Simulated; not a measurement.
## Run report: BH₅O₃, molecular dynamics (part 1 of 3)

System: BH₅O₃.
Method: RKS revPBE-D4/def2-SVP.

It belongs to a series of runs on one base structure; here: dynamics from the highest image of the converged band.

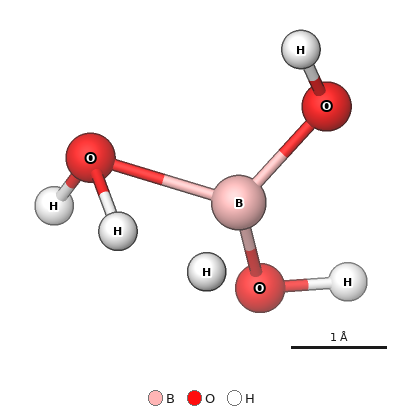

The starting structure (ball-and-stick view, seen at a tilt). Bond lengths as drawn: B–O 1.39 to 1.63 Å and H–O 0.97 to 1.20 Å.

### The input
```yaml
crystal:
  periodic: [false, false, false]
  atoms:
    - { symbol: B, position_ang: [-0.212524, -0.115436, -0.004601] }
    - { symbol: O, position_ang: [1.282736, 0.511838, -0.174843] }
    - { symbol: O, position_ang: [-0.40851, -1.364511, -0.585239] }
    - { symbol: O, position_ang: [-1.146725, 0.896706, -0.236367] }
    - { symbol: H, position_ang: [0.926425, 0.293556, 0.95138] }
    - { symbol: H, position_ang: [0.073205, -0.219261, 1.431596] }
    - { symbol: H, position_ang: [1.128199, 1.460719, -0.36811] }
    - { symbol: H, position_ang: [0.318619, -1.982187, -0.404158] }
    - { symbol: H, position_ang: [-1.961325, 0.518576, -0.60956] }
basis:
  gaussian: { orbitals: def2-SVP }
hamiltonian:
  xc: revpbe
  dispersion: d4
md:
  timestep: 0.5
  n_steps: 200
  ensemble: nve
  temperature: 100.0
  initial_velocities: maxwell_boltzmann
  seed: 8351
```

Launched with:
```bash
dft run input.yaml --threads 2 --pin off --max-ram 3072MiB --backend cpu --events-out ev --progress --plain --runs-dir out
```

### What the program printed
```
Engine: dft, x86_64-unknown-linux-gnu
Functional definition: revPBE
  parameter kappa = 1.245
  parameter beta = 0.06672455060314922
  exchange = pbe_x(kappa = kappa, mu = beta*pi^2/3)
  correlation = pbe_c(beta = beta)
873 factors; their error is unknown
mean field evaluation 1: about -6882.9132 eV, gradient 7.6e1 eV
mean field evaluation 2: about -6855.2359 eV, gradient 1.4e2 eV
mean field evaluation 4: about -6892.8451 eV, gradient 6.5e0 eV
mean field evaluation 8: about -6892.9030 eV, gradient 1.5e-1 eV
mean field evaluation 16: about -6892.9030 eV, gradient 3.6e-5 eV
mean field -6892.90303619 eV, -253.3095144026 hartree, gradient 3.6e-5 eV, S^2 0.000000; 0 other end points of the search recorded, 0 dependent functions left out
the calculation of the forces begins
reference -6892.90307202 eV, -253.3095157193 hartree; 17, 17 occupied and 64, 64 virtual orbitals, 873 factors
md step     0: t =     0.00 fs  T =   100.0 K  F+E_penalty+E_count = -6893.35063451 eV  E_kin = 0.090482 eV  conserved = -6893.26015251 eV  (25 SCF iters)
these checks for a lower state are left out or cut short: starts, cluster_reference, orbital_swaps, neighbouring_geometries, increment
873 factors; their error is unknown
mean field -6892.89998391 eV, -253.3094022331 hartree, gradient 1.1e-5 eV, S^2 0.000000; 0 other end points of the search recorded, 0 dependent functions left out
the calculation of the forces begins
reference -6892.90001975 eV, -253.3094035505 hartree; 17, 17 occupied and 64, 64 virtual orbitals, 873 factors
md step     1: t =     0.50 fs  T =    97.0 K  F+E_penalty+E_count = -6893.34785663 eV  E_kin = 0.087766 eV  conserved = -6893.26009061 eV  (31 SCF iters, 3 dispersion substeps)
[... from here on the SCF iterations and repeated set-up lines of each step are left out, up to the last step ...]
md step     2: t =     1.00 fs  T =    89.1 K  F+E_penalty+E_count = -6893.34054833 eV  E_kin = 0.080640 eV  conserved = -6893.25990808 eV  (32 SCF iters, 3 dispersion substeps)
md step     3: t =     1.50 fs  T =    79.4 K  F+E_penalty+E_count = -6893.33155685 eV  E_kin = 0.071868 eV  conserved = -6893.25968921 eV  (31 SCF iters, 3 dispersion substeps)
md step     4: t =     2.00 fs  T =    71.5 K  F+E_penalty+E_count = -6893.32426410 eV  E_kin = 0.064720 eV  conserved = -6893.25954396 eV  (32 SCF iters, 3 dispersion substeps)
md step     5: t =     2.50 fs  T =    67.8 K  F+E_penalty+E_count = -6893.32091097 eV  E_kin = 0.061370 eV  conserved = -6893.25954147 eV  (32 SCF iters, 3 dispersion substeps)
md step     6: t =     3.00 fs  T =    68.4 K  F+E_penalty+E_count = -6893.32155076 eV  E_kin = 0.061885 eV  conserved = -6893.25966528 eV  (31 SCF iters, 3 dispersion substeps)
md step     7: t =     3.50 fs  T =    71.2 K  F+E_penalty+E_count = -6893.32428979 eV  E_kin = 0.064461 eV  conserved = -6893.25982878 eV  (31 SCF iters, 3 dispersion substeps)
md step     8: t =     4.00 fs  T =    73.7 K  F+E_penalty+E_count = -6893.32658884 eV  E_kin = 0.066653 eV  conserved = -6893.25993584 eV  (32 SCF iters, 3 dispersion substeps)
md step     9: t =     4.50 fs  T =    73.8 K  F+E_penalty+E_count = -6893.32674123 eV  E_kin = 0.066809 eV  conserved = -6893.25993238 eV  (31 SCF iters, 3 dispersion substeps)
md step    10: t =     5.00 fs  T =    71.7 K  F+E_penalty+E_count = -6893.32473357 eV  E_kin = 0.064912 eV  conserved = -6893.25982140 eV  (31 SCF iters, 3 dispersion substeps)
md step    11: t =     5.50 fs  T =    69.2 K  F+E_penalty+E_count = -6893.32223323 eV  E_kin = 0.062585 eV  conserved = -6893.25964858 eV  (31 SCF iters, 3 dispersion substeps)
md step    12: t =     6.00 fs  T =    69.0 K  F+E_penalty+E_count = -6893.32189850 eV  E_kin = 0.062419 eV  conserved = -6893.25947956 eV  (31 SCF iters, 3 dispersion substeps)
md step    13: t =     6.50 fs  T =    74.0 K  F+E_penalty+E_count = -6893.32636853 eV  E_kin = 0.066992 eV  conserved = -6893.25937665 eV  (31 SCF iters, 3 dispersion substeps)
md step    14: t =     7.00 fs  T =    86.1 K  F+E_penalty+E_count = -6893.33730383 eV  E_kin = 0.077927 eV  conserved = -6893.25937647 eV  (31 SCF iters, 3 dispersion substeps)
md step    15: t =     7.50 fs  T =   105.4 K  F+E_penalty+E_count = -6893.35482765 eV  E_kin = 0.095356 eV  conserved = -6893.25947138 eV  (31 SCF iters, 3 dispersion substeps)
md step    16: t =     8.00 fs  T =   130.4 K  F+E_penalty+E_count = -6893.37762369 eV  E_kin = 0.118015 eV  conserved = -6893.25960886 eV  (27 SCF iters, 3 dispersion substeps)
md step    17: t =     8.50 fs  T =   159.1 K  F+E_penalty+E_count = -6893.40368069 eV  E_kin = 0.143971 eV  conserved = -6893.25971001 eV  (31 SCF iters, 3 dispersion substeps)
md step    18: t =     9.00 fs  T =   189.7 K  F+E_penalty+E_count = -6893.43137596 eV  E_kin = 0.171672 eV  conserved = -6893.25970398 eV  (31 SCF iters, 3 dispersion substeps)
md step    19: t =     9.50 fs  T =   222.1 K  F+E_penalty+E_count = -6893.46049008 eV  E_kin = 0.200929 eV  conserved = -6893.25956155 eV  (30 SCF iters, 3 dispersion substeps)
md step    20: t =    10.00 fs  T =   258.1 K  F+E_penalty+E_count = -6893.49281162 eV  E_kin = 0.233489 eV  conserved = -6893.25932269 eV  (30 SCF iters, 3 dispersion substeps)
md step    21: t =    10.50 fs  T =   301.3 K  F+E_penalty+E_count = -6893.53175362 eV  E_kin = 0.272654 eV  conserved = -6893.25910006 eV  (30 SCF iters, 3 dispersion substeps)
md step    22: t =    11.00 fs  T =   355.3 K  F+E_penalty+E_count = -6893.58052844 eV  E_kin = 0.321499 eV  conserved = -6893.25902976 eV  (30 SCF iters, 3 dispersion substeps)
md step    23: t =    11.50 fs  T =   420.5 K  F+E_penalty+E_count = -6893.63966714 eV  E_kin = 0.380485 eV  conserved = -6893.25918255 eV  (30 SCF iters, 3 dispersion substeps)
md step    24: t =    12.00 fs  T =   493.6 K  F+E_penalty+E_count = -6893.70608582 eV  E_kin = 0.446624 eV  conserved = -6893.25946146 eV  (30 SCF iters, 3 dispersion substeps)
md step    25: t =    12.50 fs  T =   571.4 K  F+E_penalty+E_count = -6893.77665827 eV  E_kin = 0.517004 eV  conserved = -6893.25965473 eV  (28 SCF iters, 3 dispersion substeps)
md step    26: t =    13.00 fs  T =   654.7 K  F+E_penalty+E_count = -6893.85217124 eV  E_kin = 0.592428 eV  conserved = -6893.25974371 eV  (28 SCF iters, 3 dispersion substeps)
md step    27: t =    13.50 fs  T =   744.7 K  F+E_penalty+E_count = -6893.93363616 eV  E_kin = 0.673843 eV  conserved = -6893.25979363 eV  (28 SCF iters, 3 dispersion substeps)
md step    28: t =    14.00 fs  T =   840.3 K  F+E_penalty+E_count = -6894.02014924 eV  E_kin = 0.760307 eV  conserved = -6893.25984177 eV  (26 SCF iters, 3 dispersion substeps)
md step    29: t =    14.50 fs  T =   939.8 K  F+E_penalty+E_count = -6894.11028048 eV  E_kin = 0.850378 eV  conserved = -6893.25990266 eV  (27 SCF iters, 3 dispersion substeps)
md step    30: t =    15.00 fs  T =  1042.0 K  F+E_penalty+E_count = -6894.20279744 eV  E_kin = 0.942844 eV  conserved = -6893.25995357 eV  (27 SCF iters, 3 dispersion substeps)
md step    31: t =    15.50 fs  T =  1146.3 K  F+E_penalty+E_count = -6894.29712743 eV  E_kin = 1.037172 eV  conserved = -6893.25995574 eV  (27 SCF iters, 3 dispersion substeps)
md step    32: t =    16.00 fs  T =  1253.0 K  F+E_penalty+E_count = -6894.39369271 eV  E_kin = 1.133777 eV  conserved = -6893.25991617 eV  (26 SCF iters, 3 dispersion substeps)
md step    33: t =    16.50 fs  T =  1363.3 K  F+E_penalty+E_count = -6894.49348099 eV  E_kin = 1.233550 eV  conserved = -6893.25993141 eV  (28 SCF iters, 3 dispersion substeps)
md step    34: t =    17.00 fs  T =  1476.8 K  F+E_penalty+E_count = -6894.59641313 eV  E_kin = 1.336281 eV  conserved = -6893.26013262 eV  (28 SCF iters, 3 dispersion substeps)
md step    35: t =    17.50 fs  T =  1590.3 K  F+E_penalty+E_count = -6894.69944025 eV  E_kin = 1.438912 eV  conserved = -6893.26052834 eV  (25 SCF iters, 3 dispersion substeps)
md step    36: t =    18.00 fs  T =  1697.2 K  F+E_penalty+E_count = -6894.79655395 eV  E_kin = 1.535621 eV  conserved = -6893.26093289 eV  (27 SCF iters, 3 dispersion substeps)
md step    37: t =    18.50 fs  T =  1790.9 K  F+E_penalty+E_count = -6894.88159822 eV  E_kin = 1.620485 eV  conserved = -6893.26111359 eV  (27 SCF iters, 3 dispersion substeps)
md step    38: t =    19.00 fs  T =  1868.6 K  F+E_penalty+E_count = -6894.95175716 eV  E_kin = 1.690760 eV  conserved = -6893.26099688 eV  (26 SCF iters, 5 dispersion substeps)
md step    39: t =    19.50 fs  T =  1931.9 K  F+E_penalty+E_count = -6895.00870910 eV  E_kin = 1.747993 eV  conserved = -6893.26071568 eV  (26 SCF iters, 5 dispersion substeps)
md step    40: t =    20.00 fs  T =  1985.1 K  F+E_penalty+E_count = -6895.05667259 eV  E_kin = 1.796193 eV  conserved = -6893.26048006 eV  (26 SCF iters, 5 dispersion substeps)
md step    41: t =    20.50 fs  T =  2032.2 K  F+E_penalty+E_count = -6895.09920221 eV  E_kin = 1.838779 eV  conserved = -6893.26042293 eV  (27 SCF iters, 5 dispersion substeps)
md step    42: t =    21.00 fs  T =  2074.0 K  F+E_penalty+E_count = -6895.13715269 eV  E_kin = 1.876610 eV  conserved = -6893.26054303 eV  (27 SCF iters, 5 dispersion substeps)
md step    43: t =    21.50 fs  T =  2108.7 K  F+E_penalty+E_count = -6895.16873545 eV  E_kin = 1.907979 eV  conserved = -6893.26075603 eV  (26 SCF iters, 5 dispersion substeps)
md step    44: t =    22.00 fs  T =  2132.8 K  F+E_penalty+E_count = -6895.19080597 eV  E_kin = 1.929845 eV  conserved = -6893.26096078 eV  (26 SCF iters, 5 dispersion substeps)
md step    45: t =    22.50 fs  T =  2143.3 K  F+E_penalty+E_count = -6895.20034214 eV  E_kin = 1.939284 eV  conserved = -6893.26105773 eV  (27 SCF iters, 5 dispersion substeps)
md step    46: t =    23.00 fs  T =  2138.6 K  F+E_penalty+E_count = -6895.19598026 eV  E_kin = 1.935034 eV  conserved = -6893.26094612 eV  (27 SCF iters, 5 dispersion substeps)
md step    47: t =    23.50 fs  T =  2120.9 K  F+E_penalty+E_count = -6895.17961420 eV  E_kin = 1.919041 eV  conserved = -6893.26057282 eV  (26 SCF iters, 5 dispersion substeps)
md step    48: t =    24.00 fs  T =  2096.7 K  F+E_penalty+E_count = -6895.15713791 eV  E_kin = 1.897104 eV  conserved = -6893.26003380 eV  (27 SCF iters, 5 dispersion substeps)
md step    49: t =    24.50 fs  T =  2074.8 K  F+E_penalty+E_count = -6895.13687592 eV  E_kin = 1.877286 eV  conserved = -6893.25958995 eV  (26 SCF iters, 5 dispersion substeps)
md step    50: t =    25.00 fs  T =  2062.4 K  F+E_penalty+E_count = -6895.12557612 eV  E_kin = 1.866065 eV  conserved = -6893.25951070 eV  (27 SCF iters, 5 dispersion substeps)
md step    51: t =    25.50 fs  T =  2060.7 K  F+E_penalty+E_count = -6895.12437431 eV  E_kin = 1.864529 eV  conserved = -6893.25984545 eV  (27 SCF iters, 5 dispersion substeps)
md step    52: t =    26.00 fs  T =  2064.3 K  F+E_penalty+E_count = -6895.12813976 eV  E_kin = 1.867789 eV  conserved = -6893.26035085 eV  (28 SCF iters, 5 dispersion substeps)
md step    53: t =    26.50 fs  T =  2065.0 K  F+E_penalty+E_count = -6895.12913597 eV  E_kin = 1.868446 eV  conserved = -6893.26068988 eV  (28 SCF iters, 5 dispersion substeps)
md step    54: t =    27.00 fs  T =  2057.2 K  F+E_penalty+E_count = -6895.12206647 eV  E_kin = 1.861377 eV  conserved = -6893.26068907 eV  (27 SCF iters, 5 dispersion substeps)
md step    55: t =    27.50 fs  T =  2040.6 K  F+E_penalty+E_count = -6895.10674708 eV  E_kin = 1.846330 eV  conserved = -6893.26041659 eV  (29 SCF iters, 5 dispersion substeps)
md step    56: t =    28.00 fs  T =  2019.3 K  F+E_penalty+E_count = -6895.08718692 eV  E_kin = 1.827111 eV  conserved = -6893.26007609 eV  (27 SCF iters, 5 dispersion substeps)
md step    57: t =    28.50 fs  T =  1998.9 K  F+E_penalty+E_count = -6895.06849532 eV  E_kin = 1.808624 eV  conserved = -6893.25987148 eV  (27 SCF iters, 5 dispersion substeps)
md step    58: t =    29.00 fs  T =  1982.5 K  F+E_penalty+E_count = -6895.05372725 eV  E_kin = 1.793812 eV  conserved = -6893.25991546 eV  (27 SCF iters, 5 dispersion substeps)
md step    59: t =    29.50 fs  T =  1969.4 K  F+E_penalty+E_count = -6895.04212144 eV  E_kin = 1.781923 eV  conserved = -6893.26019821 eV  (28 SCF iters, 5 dispersion substeps)
md step    60: t =    30.00 fs  T =  1954.7 K  F+E_penalty+E_count = -6895.02922956 eV  E_kin = 1.768638 eV  conserved = -6893.26059171 eV  (27 SCF iters, 5 dispersion substeps)
md step    61: t =    30.50 fs  T =  1931.8 K  F+E_penalty+E_count = -6895.00886250 eV  E_kin = 1.747965 eV  conserved = -6893.26089794 eV  (27 SCF iters, 5 dispersion substeps)
md step    62: t =    31.00 fs  T =  1895.7 K  F+E_penalty+E_count = -6894.97619624 eV  E_kin = 1.715269 eV  conserved = -6893.26092767 eV  (27 SCF iters, 5 dispersion substeps)
md step    63: t =    31.50 fs  T =  1845.8 K  F+E_penalty+E_count = -6894.93072798 eV  E_kin = 1.670123 eV  conserved = -6893.26060540 eV  (27 SCF iters, 5 dispersion substeps)
md step    64: t =    32.00 fs  T =  1787.4 K  F+E_penalty+E_count = -6894.87735838 eV  E_kin = 1.617295 eV  conserved = -6893.26006289 eV  (27 SCF iters, 5 dispersion substeps)
md step    65: t =    32.50 fs  T =  1729.3 K  F+E_penalty+E_count = -6894.82431334 eV  E_kin = 1.564719 eV  conserved = -6893.25959464 eV  (28 SCF iters, 5 dispersion substeps)
md step    66: t =    33.00 fs  T =  1679.0 K  F+E_penalty+E_count = -6894.77867695 eV  E_kin = 1.519228 eV  conserved = -6893.25944888 eV  (27 SCF iters, 5 dispersion substeps)
md step    67: t =    33.50 fs  T =  1639.1 K  F+E_penalty+E_count = -6894.74268424 eV  E_kin = 1.483059 eV  conserved = -6893.25962477 eV  (27 SCF iters, 5 dispersion substeps)
md step    68: t =    34.00 fs  T =  1606.7 K  F+E_penalty+E_count = -6894.71368231 eV  E_kin = 1.453775 eV  conserved = -6893.25990740 eV  (28 SCF iters, 5 dispersion substeps)
md step    69: t =    34.50 fs  T =  1577.3 K  F+E_penalty+E_count = -6894.68728001 eV  E_kin = 1.427198 eV  conserved = -6893.26008175 eV  (27 SCF iters, 5 dispersion substeps)
md step    70: t =    35.00 fs  T =  1547.9 K  F+E_penalty+E_count = -6894.66065829 eV  E_kin = 1.400594 eV  conserved = -6893.26006436 eV  (28 SCF iters, 5 dispersion substeps)
md step    71: t =    35.50 fs  T =  1518.6 K  F+E_penalty+E_count = -6894.63397593 eV  E_kin = 1.374090 eV  conserved = -6893.25988625 eV  (27 SCF iters, 5 dispersion substeps)
md step    72: t =    36.00 fs  T =  1492.4 K  F+E_penalty+E_count = -6894.60995618 eV  E_kin = 1.350327 eV  conserved = -6893.25962947 eV  (27 SCF iters, 5 dispersion substeps)
md step    73: t =    36.50 fs  T =  1473.4 K  F+E_penalty+E_count = -6894.59258328 eV  E_kin = 1.333189 eV  conserved = -6893.25939425 eV  (28 SCF iters, 5 dispersion substeps)
md step    74: t =    37.00 fs  T =  1465.7 K  F+E_penalty+E_count = -6894.58550201 eV  E_kin = 1.326216 eV  conserved = -6893.25928619 eV  (27 SCF iters, 5 dispersion substeps)
md step    75: t =    37.50 fs  T =  1471.0 K  F+E_penalty+E_count = -6894.59037216 eV  E_kin = 1.330992 eV  conserved = -6893.25938046 eV  (28 SCF iters, 5 dispersion substeps)
md step    76: t =    38.00 fs  T =  1487.7 K  F+E_penalty+E_count = -6894.60573210 eV  E_kin = 1.346074 eV  conserved = -6893.25965829 eV  (27 SCF iters, 5 dispersion substeps)
md step    77: t =    38.50 fs  T =  1511.2 K  F+E_penalty+E_count = -6894.62734356 eV  E_kin = 1.367366 eV  conserved = -6893.25997759 eV  (28 SCF iters, 5 dispersion substeps)
md step    78: t =    39.00 fs  T =  1536.5 K  F+E_penalty+E_count = -6894.65040623 eV  E_kin = 1.390262 eV  conserved = -6893.26014388 eV  (27 SCF iters, 5 dispersion substeps)
md step    79: t =    39.50 fs  T =  1561.0 K  F+E_penalty+E_count = -6894.67246345 eV  E_kin = 1.412397 eV  conserved = -6893.26006649 eV  (27 SCF iters, 5 dispersion substeps)
md step    80: t =    40.00 fs  T =  1585.7 K  F+E_penalty+E_count = -6894.69467847 eV  E_kin = 1.434817 eV  conserved = -6893.25986136 eV  (27 SCF iters, 5 dispersion substeps)
md step    81: t =    40.50 fs  T =  1613.9 K  F+E_penalty+E_count = -6894.72007306 eV  E_kin = 1.460316 eV  conserved = -6893.25975663 eV  (27 SCF iters, 5 dispersion substeps)
md step    82: t =    41.00 fs  T =  1647.1 K  F+E_penalty+E_count = -6894.75020281 eV  E_kin = 1.490346 eV  conserved = -6893.25985693 eV  (26 SCF iters, 5 dispersion substeps)
md step    83: t =    41.50 fs  T =  1683.8 K  F+E_penalty+E_count = -6894.78360285 eV  E_kin = 1.523550 eV  conserved = -6893.26005288 eV  (27 SCF iters, 5 dispersion substeps)
md step    84: t =    42.00 fs  T =  1720.9 K  F+E_penalty+E_count = -6894.81730578 eV  E_kin = 1.557129 eV  conserved = -6893.26017718 eV  (27 SCF iters, 5 dispersion substeps)
md step    85: t =    42.50 fs  T =  1756.3 K  F+E_penalty+E_count = -6894.84929567 eV  E_kin = 1.589117 eV  conserved = -6893.26017823 eV  (27 SCF iters, 5 dispersion substeps)
md step    86: t =    43.00 fs  T =  1789.6 K  F+E_penalty+E_count = -6894.87937213 eV  E_kin = 1.619247 eV  conserved = -6893.26012538 eV  (27 SCF iters, 5 dispersion substeps)
md step    87: t =    43.50 fs  T =  1821.5 K  F+E_penalty+E_count = -6894.90821792 eV  E_kin = 1.648114 eV  conserved = -6893.26010419 eV  (27 SCF iters, 5 dispersion substeps)
md step    88: t =    44.00 fs  T =  1852.3 K  F+E_penalty+E_count = -6894.93612065 eV  E_kin = 1.675978 eV  conserved = -6893.26014275 eV  (26 SCF iters, 5 dispersion substeps)
md step    89: t =    44.50 fs  T =  1881.4 K  F+E_penalty+E_count = -6894.96250690 eV  E_kin = 1.702293 eV  conserved = -6893.26021356 eV  (26 SCF iters, 5 dispersion substeps)
md step    90: t =    45.00 fs  T =  1907.6 K  F+E_penalty+E_count = -6894.98633952 eV  E_kin = 1.726067 eV  conserved = -6893.26027269 eV  (27 SCF iters, 5 dispersion substeps)
md step    91: t =    45.50 fs  T =  1930.2 K  F+E_penalty+E_count = -6895.00676549 eV  E_kin = 1.746473 eV  conserved = -6893.26029261 eV  (26 SCF iters, 5 dispersion substeps)
md step    92: t =    46.00 fs  T =  1948.8 K  F+E_penalty+E_count = -6895.02353268 eV  E_kin = 1.763269 eV  conserved = -6893.26026331 eV  (26 SCF iters, 5 dispersion substeps)
md step    93: t =    46.50 fs  T =  1963.9 K  F+E_penalty+E_count = -6895.03719368 eV  E_kin = 1.777021 eV  conserved = -6893.26017249 eV  (27 SCF iters, 5 dispersion substeps)
md step    94: t =    47.00 fs  T =  1977.5 K  F+E_penalty+E_count = -6895.04930315 eV  E_kin = 1.789285 eV  conserved = -6893.26001808 eV  (26 SCF iters, 5 dispersion substeps)
md step    95: t =    47.50 fs  T =  1992.1 K  F+E_penalty+E_count = -6895.06234756 eV  E_kin = 1.802484 eV  conserved = -6893.25986366 eV  (27 SCF iters, 5 dispersion substeps)
md step    96: t =    48.00 fs  T =  2010.1 K  F+E_penalty+E_count = -6895.07866283 eV  E_kin = 1.818817 eV  conserved = -6893.25984541 eV  (27 SCF iters, 5 dispersion substeps)
md step    97: t =    48.50 fs  T =  2031.7 K  F+E_penalty+E_count = -6895.09840312 eV  E_kin = 1.838358 eV  conserved = -6893.26004556 eV  (27 SCF iters, 5 dispersion substeps)
md step    98: t =    49.00 fs  T =  2053.5 K  F+E_penalty+E_count = -6895.11844250 eV  E_kin = 1.858087 eV  conserved = -6893.26035515 eV  (26 SCF iters, 5 dispersion substeps)
md step    99: t =    49.50 fs  T =  2070.6 K  F+E_penalty+E_count = -6895.13403157 eV  E_kin = 1.873480 eV  conserved = -6893.26055113 eV  (27 SCF iters, 5 dispersion substeps)
md step   100: t =    50.00 fs  T =  2079.5 K  F+E_penalty+E_count = -6895.14211492 eV  E_kin = 1.881614 eV  conserved = -6893.26050062 eV  (26 SCF iters, 5 dispersion substeps)
md step   101: t =    50.50 fs  T =  2081.2 K  F+E_penalty+E_count = -6895.14335735 eV  E_kin = 1.883098 eV  conserved = -6893.26025959 eV  (27 SCF iters, 5 dispersion substeps)
md step   102: t =    51.00 fs  T =  2079.3 K  F+E_penalty+E_count = -6895.14137105 eV  E_kin = 1.881371 eV  conserved = -6893.26000053 eV  (26 SCF iters, 5 dispersion substeps)
```

The revPBE-D4/def2-SVP dynamics run behind this (9 atoms in its input) took 3.1 min of wall time on 2 threads of AMD EPYC 7R43 (Zen 3), with a peak memory of 0.18 GiB. The host was shared, so the time is rough. The program was a development build.
